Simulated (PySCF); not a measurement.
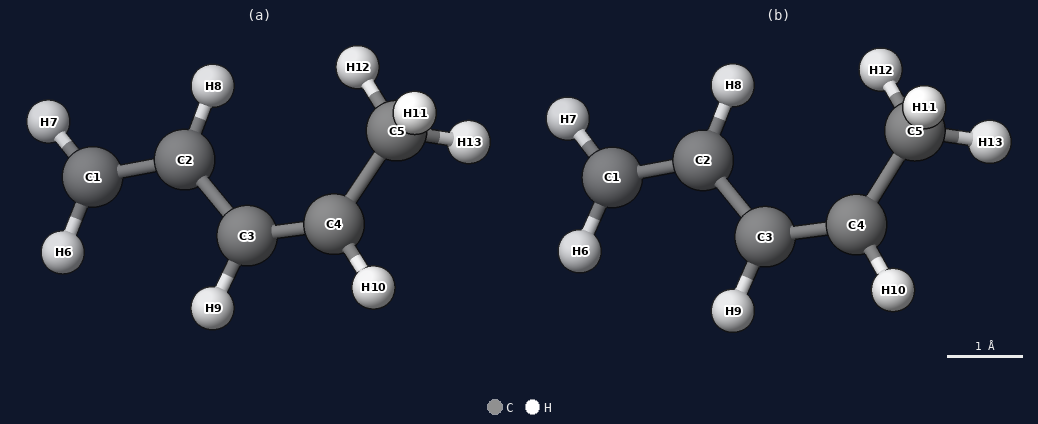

The structure of C5H8 before (left) and after (right) a relaxation, at one scale.

A ball-and-stick model, seen at a tilt.

The start comes from GFN2-xTB. Its atoms were then displaced at random by about 0.01 Å.

Method: PySCF, PBE0-D3(BJ)/def2-TZVP geometry optimisation, gas phase. 

Question: What changed between the two?

Answer: The atom that moves furthest after the best rigid fit is H11 (0.15 Å). By element the largest moves are H 0.15 Å, C 0.05 Å. Near-neighbour distances that change, for instance: C3–C4 1.289 → 1.337 Å, C1–H7 1.050 → 1.083 Å, C4–C5 1.514 → 1.489 Å, C2–H8 1.064 → 1.086 Å. Among the angles between lasting bonds that change: C5–C4–H10 111.4° → 115.4°, C3–C4–H10 120.4° → 117.2°, H12–C5–H13 110.7° → 108.0°. After 6 geometry steps the energy has fallen by 0.155 eV. Cost: 71 s on 2 threads of Intel(R) Xeon(R) Platinum 8375C CPU @ 2.90GHz (shared host).
